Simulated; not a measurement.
# Which axis? Three views of CsPbCl₃

CsPbCl₃ in the trigonal space group R3̄c, with a = 7.904 Å and c = 18.081 Å. The picture shows the structure after relaxing cell and atoms with LDA.

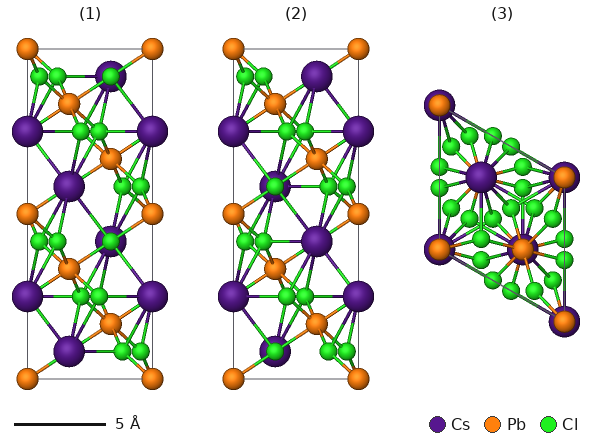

**Which panel looks down c?** Panel (3). Down c the outline of a hexagonal cell is a rhombus with angles of 60° and 120°, 7.90 Å on a side. The other two show rectangles of 6.84 by 18.08 Å, since a and b make an angle of 120° and so one of them is seen foreshortened.

Atoms that lie behind one another merge in such a view: the 50 balls drawn show at 30 places down a, 30 places down b and 28 places down c.

The structure was constructed for the calculation and doesn't come from an experiment.

The run (cell relaxation, LDA, CsPbCl3, 10 atoms, k-mesh 6×6×6, cutoff 420 eV) took 27 s on 4 threads of Intel Xeon Platinum 8259CL at 2.50GHz (Skylake/Cascade Lake), shared host.
